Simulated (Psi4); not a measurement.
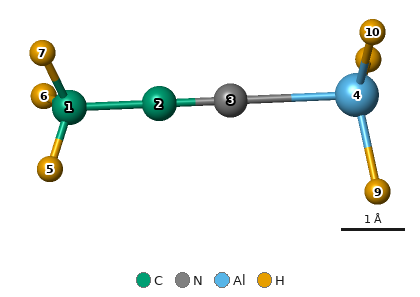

*The structure (ball-and-stick view, seen at an oblique angle; atoms are numbered from 1 in the order of the input). Sticks mark near contacts.*

Bond lengths as drawn: Al–H 1.60 Å, Al–N 2.02 Å, C–C 1.44 Å, C–H 1.09 to 1.25 Å and C–N 1.14 Å.

**Run report: C₂H₆AlN, single-point calculation**

The run: single-point calculation of C₂H₆AlN, SMILES CC#[N+][AlH3-]. Method and program: MP3/6-31G*, RHF (Psi4 1.11).

A bond length was changed on purpose from its optimised value.

Input (c2h6aln.py):
```python
import psi4

psi4.set_memory('1600 MB')
psi4.set_num_threads(1)
psi4.set_output_file('output.dat', False)

molecule = psi4.geometry("""
0 1
C     -1.110281     1.465580    -1.125322
C     -0.455281     0.454780    -0.333122
N      0.064519    -0.346420     0.295278
Al     0.988819    -1.761020     1.409178
H     -1.609681     2.179780    -0.468722
H     -1.849181     0.998380    -1.778422
H     -0.261100     2.069000    -1.825000
H      0.427319    -3.069820     0.679878
H      0.380219    -1.395820     2.843278
H      2.510519    -1.354020     1.127478
symmetry c1
""")

options = {'basis': '6-31G*', 'puream': True, 'e_convergence': 1e-09, 'd_convergence': 1e-08, 'scf_type': 'pk', 'num_frozen_docc': 8, 'mp_type': 'conv'}
psi4.set_options(options)

energy_value = psi4.energy('mp3', molecule=molecule)
print(f'mp3 energy: {energy_value:.10f} Eh')
for k, v in sorted(psi4.core.scalar_variables().items()):
    print(f'{k:45s} {v:18.10f}')
```

Hardware: 1 thread of Intel Xeon @ 2.50GHz (Skylake/Cascade Lake), 12 GiB of memory available, shared host.

Run as:
```bash
python c2h6aln.py
```

Log:
```
Psi4 1.11 release

   => Loading Basis Set <=

    Name: 6-31G*
    Role: ORBITAL
    Keyword: BASIS

         ---------------------------------------------------------
                                   SCF
                              RHF Reference
                        1 Threads,   1525 MiB Core
         ---------------------------------------------------------

  ==> Geometry <==

    Molecular point group: c1
    Full point group: C1

    Geometry (in Angstrom), charge = 0, multiplicity = 1:

       Center              X                  Y                   Z               Mass
    ------------   -----------------  -----------------  -----------------  -----------------
         C           -1.228419022557     1.886500398784    -1.480632764992    12.000000000000
         C           -0.573419022557     0.875700398784    -0.688432764992    12.000000000000
         N           -0.053619022557     0.074500398784    -0.060032764992    14.003074004430
         AL           0.870680977443    -1.340099601216     1.053867235008    26.981538530000
         H           -1.727819022557     2.600700398784    -0.824032764992     1.007825032230
         H           -1.967319022557     1.419300398784    -2.133732764992     1.007825032230
         H           -0.379238022557     2.489920398784    -2.180310764992     1.007825032230
         H            0.309180977443    -2.648899601216     0.324567235008     1.007825032230
         H            0.262080977443    -0.974899601216     2.487967235008     1.007825032230
         H            2.392380977443    -0.933099601216     0.772167235008     1.007825032230

  Running in c1 symmetry.

  Rotational constants: A =      1.52166  B =      0.06655  C =      0.06646 [cm^-1]
  Rotational constants: A =  45618.20940  B =   1995.24999  C =   1992.56134 [MHz]
  Nuclear repulsion =  131.009592753373170

  Charge       = 0
  Multiplicity = 1
  Electrons    = 38
  Nalpha       = 19
  Nbeta        = 19

  ==> Algorithm <==

  SCF Algorithm Type is PK.
  DIIS enabled.
  MOM disabled.
  Fractional occupation disabled.
  Guess Type is SAD.
  Energy threshold   = 1.00e-09
  Density threshold  = 1.00e-08
  Integral threshold = 1.00e-12

  ==> Primary Basis <==

  Basis Set: 6-31G*
    Blend: 6-31G*
    Number of shells: 38
    Number of basis functions: 72
    Number of Cartesian functions: 76
    Spherical Harmonics?: true
    Max angular momentum: 2

  ==> Integral Setup <==

  Using in-core PK algorithm.
   Calculation information:
      Number of atoms:                  10
      Number of AO shells:              38
      Number of primitives:             96
      Number of atomic orbitals:        76
      Number of basis functions:        72

      Integral cutoff                 1.00e-12
      Number of threads:                 1

  Performing in-core PK
  Using 6909012 doubles for integral storage.
  We computed 234353 shell quartets total.
  Whereas there are 274911 unique shell quartets.

  ==> DiskJK: Disk-Based J/K Matrices <==

    J tasked:                  Yes
    K tasked:                  Yes
    wK tasked:                  No
    Memory [MiB]:             1144
    Schwarz Cutoff:          1E-12

  Minimum eigenvalue in the overlap matrix is 1.3959094431E-03.
  Reciprocal condition number of the overlap matrix is 3.0866813862E-04.
    Using symmetric orthogonalization.

  ==> Pre-Iterations <==

  SCF Guess: Superposition of Atomic Densities via on-the-fly atomic UHF (no occupation information).

   -------------------------
    Irrep   Nso     Nmo
   -------------------------
     A         72      72
   -------------------------
    Total      72      72
   -------------------------

  ==> Iterations <==

                        Total Energy        Delta E     RMS |[F,P]|

   @RHF iter SAD:  -374.17792372641622   -3.74178e+02   0.00000e+00
   @RHF iter   1:  -375.44961836160587   -1.27169e+00   5.53461e-03 ADIIS/DIIS
   @RHF iter   2:  -375.50451246503718   -5.48941e-02   4.70650e-03 ADIIS/DIIS
   @RHF iter   3:  -375.55235768705802   -4.78452e-02   6.52218e-04 ADIIS/DIIS
   @RHF iter   4:  -375.55460133700757   -2.24365e-03   1.89140e-04 ADIIS/DIIS
   @RHF iter   5:  -375.55478828180350   -1.86945e-04   4.61340e-05 DIIS
   @RHF iter   6:  -375.55479761841684   -9.33661e-06   1.12528e-05 DIIS
   @RHF iter   7:  -375.55479799959744   -3.81181e-07   2.78992e-06 DIIS
   @RHF iter   8:  -375.55479802728075   -2.76833e-08   6.67145e-07 DIIS
   @RHF iter   9:  -375.55479802980670   -2.52595e-09   1.84067e-07 DIIS
   @RHF iter  10:  -375.55479803020626   -3.99552e-10   8.81678e-08 DIIS
   @RHF iter  11:  -375.55479803035132   -1.45064e-10   2.27474e-08 DIIS
   @RHF iter  12:  -375.55479803035900   -7.67386e-12   3.50470e-09 DIIS
  Energy and wave function converged.

  ==> Post-Iterations <==

    Orbital Energies [Eh]
    ---------------------

    Doubly Occupied:

       1A    -58.403361     2A    -15.651175     3A    -11.367734
       4A    -11.339121     5A     -4.829091     6A     -3.144574
       7A     -3.141715     8A     -3.141714     9A     -1.306031
      10A     -1.085155    11A     -0.764815    12A     -0.698077
      13A     -0.678249    14A     -0.646294    15A     -0.541699
      16A     -0.533496    17A     -0.481456    18A     -0.372276
      19A     -0.372195

    Virtual:

      20A      0.115472    21A      0.131926    22A      0.134057
      23A      0.182846    24A      0.197739    25A      0.197846
      26A      0.239502    27A      0.259798    28A      0.275219
      29A      0.318275    30A      0.348491    31A      0.414777
      32A      0.414978    33A      0.415368    34A      0.466489
      35A      0.667157    36A      0.675104    37A      0.741794
      38A      0.749412    39A      0.787783    40A      0.788578
      41A      0.811733    42A      0.847380    43A      0.853166
      44A      0.926755    45A      0.953587    46A      0.994692
      47A      1.055163    48A      1.110559    49A      1.158663
      50A      1.160466    51A      1.297951    52A      1.364461
      53A      1.407969    54A      1.408060    55A      1.576794
      56A      1.641080    57A      1.644809    58A      1.687335
      59A      1.709044    60A      1.710545    61A      1.839058
      62A      2.131401    63A      2.143986    64A      2.207518
      65A      2.208660    66A      2.370643    67A      2.497469
      68A      2.500227    69A      3.046261    70A      3.050988
      71A      3.237547    72A      3.637815

    Final Occupation by Irrep:
              A
    DOCC [    19 ]
    NA   [    19 ]
    NB   [    19 ]

  @RHF Final Energy:  -375.55479803035900

   => Energetics <=

    Nuclear Repulsion Energy =            131.0095927533731697
    One-Electron Energy =                -776.1323252121378573
    Two-Electron Energy =                 269.5679344284056356
    Total Energy =                       -375.5547980303589952

Computation Completed

Properties will be evaluated at   0.000000,   0.000000,   0.000000 [a0]

Properties computed using the SCF density matrix

 Multipole Moments:

 ------------------------------------------------------------------------------------
     Multipole            Electronic (a.u.)      Nuclear  (a.u.)        Total (a.u.)
 ------------------------------------------------------------------------------------

 L = 1.  Multiply by 2.5417464519 to convert [e a0] to [Debye]
 Dipole X            :          0.2678987           -1.8486092           -1.5807105
 Dipole Y            :         -0.6451123            3.0735170            2.4284047
 Dipole Z            :          0.5254826           -2.4334439           -1.9079613
 Magnitude           :                                                    3.4693099

 ------------------------------------------------------------------------------------

	total time  =          3 seconds =       0.05 minutes
 MINTS: Wrapper to libmints.

   Calculation information:
      Number of threads:                 1
      Number of atoms:                  10
      Number of AO shells:              38
      Number of SO shells:              38
      Number of primitives:             96
      Number of atomic orbitals:        76
      Number of basis functions:        72

      Number of irreps:                  1
      Integral cutoff                 1.00e-12
      Number of functions per irrep: [  72 ]

 OEINTS: Overlap, kinetic, potential, dipole, and quadrupole integrals
         stored in file 35.

      Computing two-electron integrals...done
      Computed 3084330 non-zero two-electron integrals.
        Stored in file 33.

  Module OCC Options:
  ----------------------------------------------------------------------------
  ACTIVE                        => (empty)
  BASIS_RELATIVISTIC            => (empty)
  BENCH                         => (empty)
  CACHELEVEL                    => (empty)
  CCL_ENERGY                    => (empty)
  CC_MAXITER                    => (empty)
  CC_TYPE                       => (empty)
  CEPA_OS_SCALE                 => (empty)
  CEPA_SOS_SCALE                => (empty)
  CEPA_SS_SCALE                 => (empty)
  CEPA_TYPE                     => (empty)
  CI_TYPE                       => (empty)
  CUBEPROP_BASIS_FUNCTIONS      => (empty)
  CUBEPROP_FILEPATH             => (empty)
  CUBEPROP_ISOCONTOUR_THRESHOLD => (empty)
  CUBEPROP_ORBITALS             => (empty)
  CUBEPROP_TASKS                => (empty)
  CUBIC_BASIS_TOLERANCE         => (empty)
  CUBIC_BLOCK_MAX_POINTS        => (empty)
  CUBIC_GRID_OVERAGE            => (empty)
  CUBIC_GRID_SPACING            => (empty)
  CUTOFF                        => (empty)
  DDX                           => (empty)
  DEBUG                         => (empty)
  DERTYPE                       => (empty)
  DF_BASIS_CC                   => (empty)
  DIE_IF_NOT_CONVERGED          => (empty)
  DIIS_MAX_VECS                 => (empty)
  DIIS_MIN_VECS                 => (empty)
  DKH_ORDER                     => (empty)
  DOCC                          => (empty)
  DO_DIIS                       => (empty)
  DO_LEVEL_SHIFT                => (empty)
  DO_SCS                        => (empty)
  DO_SOS                        => (empty)
  E3_SCALE                      => (empty)
  EA_POLES                      => (empty)
  EKT_EA                        => (empty)
  EKT_IP                        => (empty)
  EP_EA_POLES                   => (empty)
  EP_IP_POLES                   => (empty)
  EP_MAXITER                    => (empty)
  EXTERNAL_POTENTIAL_SYMMETRY   => (empty)
  E_CONVERGENCE                 => 1e-09           !
  FREEZE_CORE                   => (empty)
  FREEZE_CORE_POLICY            => (empty)
  FROZEN_DOCC                   => (empty)
  FROZEN_UOCC                   => (empty)
  INTEGRAL_PACKAGE              => (empty)
  IP_POLES                      => (empty)
  LEVEL_SHIFT                   => (empty)
  LITERAL_CFOUR                 => (empty)
  LS_THC_BASIS_TOLERANCE        => (empty)
  LS_THC_DF                     => (empty)
  LS_THC_PRUNING_SCHEME         => (empty)
  LS_THC_RADIAL_POINTS          => (empty)
  LS_THC_SPHERICAL_POINTS       => (empty)
  LS_THC_S_EPSILON              => (empty)
  LS_THC_WEIGHTS_TOLERANCE      => (empty)
  MAT_NUM_COLUMN_PRINT          => (empty)
  MAX_MOGRAD_CONVERGENCE        => (empty)
  MAX_RADIAL_MOMENT             => (empty)
  MBIS_D_CONVERGENCE            => (empty)
  MBIS_MAXITER                  => (empty)
  MBIS_PRUNING_SCHEME           => (empty)
  MBIS_RADIAL_POINTS            => (empty)
  MBIS_SPHERICAL_POINTS         => (empty)
  MOGRAD_DAMPING                => (empty)
  MOLDEN_WITH_VIRTUAL           => (empty)
  MO_MAXITER                    => (empty)
  MO_READ                       => (empty)
  MO_STEP_MAX                   => (empty)
  MO_WRITE                      => (empty)
  MP2_OS_SCALE                  => (empty)
  MP2_SOS_SCALE                 => (empty)
  MP2_SOS_SCALE2                => (empty)
  MP2_SS_SCALE                  => (empty)
  MP2_TYPE                      => (empty)
  MP_TYPE                       => CONV            !
  NAT_ORBS                      => (empty)
  NUM_FROZEN_DOCC               => 8               !
  NUM_FROZEN_UOCC               => (empty)
  NUM_GPUS                      => (empty)
  OCC_ORBS_PRINT                => (empty)
  OEPROP                        => (empty)
  OPT_METHOD                    => (empty)
  ORBITAL_OPTIMIZER_PACKAGE     => (empty)
  ORB_OPT                       => FALSE           !
  ORB_RESP_SOLVER               => (empty)
  ORTH_TYPE                     => (empty)
  OS_SCALE                      => (empty)
  PARENT_SYMMETRY               => (empty)
  PCG_BETA_TYPE                 => (empty)
  PCG_CONVERGENCE               => (empty)
  PCG_MAXITER                   => (empty)
  PCM                           => (empty)
  PE                            => (empty)
  PRINT                         => (empty)
  PRINT_NOONS                   => (empty)
  PROPERTIES                    => (empty)
  PROPERTIES_ORIGIN             => (empty)
  PUREAM                        => TRUE            !
  QC_MODULE                     => (empty)
  RAS1                          => (empty)
  RAS2                          => (empty)
  RAS3                          => (empty)
  RAS4                          => (empty)
  RELATIVISTIC                  => (empty)
  RELAXED                       => (empty)
  REMP_A                        => (empty)
  RESTRICTED_DOCC               => (empty)
  RESTRICTED_UOCC               => (empty)
  RMS_MOGRAD_CONVERGENCE        => (empty)
  R_CONVERGENCE                 => (empty)
  SCF_TYPE                      => PK              !
  SCREENING                     => (empty)
  SCS_TYPE                      => (empty)
  SOCC                          => (empty)
  SOS_TYPE                      => (empty)
  SPIN_SCALE_TYPE               => NONE            !
  SS_SCALE                      => (empty)
  SYMMETRIZE                    => (empty)
  TPDM_ABCD_TYPE                => (empty)
  WFN                           => (empty)
  WFN_TYPE                      => OMP3            !
  WRITER_FILE_LABEL             => (empty)
  ZORA_BASIS_TOLERANCE          => (empty)
  ZORA_NR_DEBUG                 => (empty)
  ZORA_PRUNING_SCHEME           => (empty)
  ZORA_RADIAL_POINTS            => (empty)
  ZORA_SPHERICAL_POINTS         => (empty)

 ==============================================================================
 ==============================================================================
 ==============================================================================

                             MP3

 ==============================================================================
 ==============================================================================
 ==============================================================================

	MO spaces per irreps...

	IRREP   FC    OCC   VIR  FV
	==============================
	   A     8    11    53    0
	==============================

	Computing MP2 energy using SCF MOs (Canonical MP2)...
	==============================================================================
	Nuclear Repulsion Energy (a.u.)    :   131.00959275337317
	SCF Energy (a.u.)                  :  -375.55479803035900
	REF Energy (a.u.)                  :  -375.55479803035900
	Alpha-Alpha Contribution (a.u.)    :    -0.05437318166034
	Alpha-Beta Contribution (a.u.)     :    -0.35613673374550
	Beta-Beta Contribution (a.u.)      :    -0.05437318166034
	Scaled_SS Correlation Energy (a.u.):    -0.03624878777356
	Scaled_OS Correlation Energy (a.u.):    -0.42736408049460
	SCS-MP2 Total Energy (a.u.)        :  -376.01841089862722
	SOS-MP2 Total Energy (a.u.)        :  -376.01777578422815
	SCSN-MP2 Total Energy (a.u.)       :  -375.74619162980338
	SCS-MP2-VDW Total Energy (a.u.)    :  -376.06502623121361
	SOS-PI-MP2 Total Energy (a.u.)     :  -376.05338945760269
	MP2 Correlation Energy (a.u.)      :    -0.46488309706618
	MP2 Total Energy (a.u.)            :  -376.01968112742520
	==============================================================================

	Computing MP3 energy using SCF MOs (Canonical MP3)...
	==============================================================================
	Nuclear Repulsion Energy (a.u.)    :   131.00959275337317
	SCF Energy (a.u.)                  :  -375.55479803035900
	REF Energy (a.u.)                  :  -375.55479803035900
	Alpha-Alpha Contribution (a.u.)    :    -0.04940265605517
	Alpha-Beta Contribution (a.u.)     :    -0.38985864422198
	Beta-Beta Contribution (a.u.)      :    -0.04940265605517
	MP2.5 Correlation Energy (a.u.)    :    -0.47677352669928
	MP2.5 Total Energy (a.u.)          :  -376.03157155705827
	SCS-MP3 Total Energy (a.u.)        :  -376.02435611344379
	3rd Order Energy (a.u.)            :    -0.02378085926614
	MP3 Correlation Energy (a.u.)      :    -0.48866395633232
	MP3 Total Energy (a.u.)            :  -376.04346198669134
	==============================================================================

	total time  =          2 seconds =       0.03 minutes
```

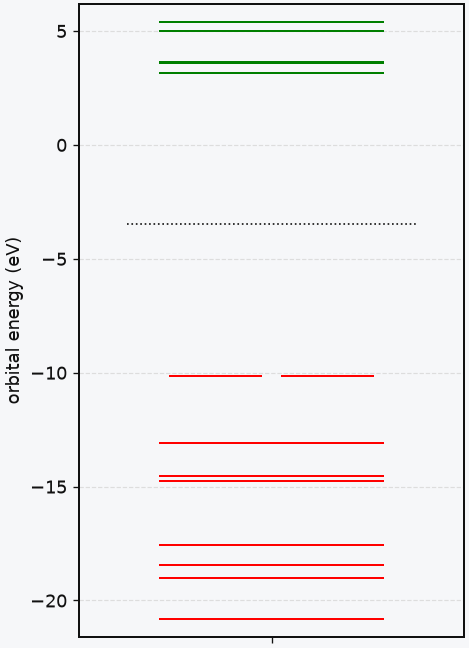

*Orbital energies near the frontier (SCF reference); the dotted line parts filled from empty levels, and levels within 0.02 eV of each other stand side by side.*

Highest filled −10.13 eV, lowest empty 3.14 eV, 13.27 eV apart.

Summary:

| quantity | value |
| --- | --- |
| outcome | converged |
| total energy | −376.043462 hartree |
| SCF energy | −375.554798 hartree |
| MP2 energy | −376.019681 hartree |
| correlation energy | −0.488664 hartree |
| basis functions | 72 |
| HOMO of the SCF reference | −10.13 eV |
| LUMO of the SCF reference | 3.14 eV |
| wall time | 8.1 s |
| peak memory | 0.39 GiB |
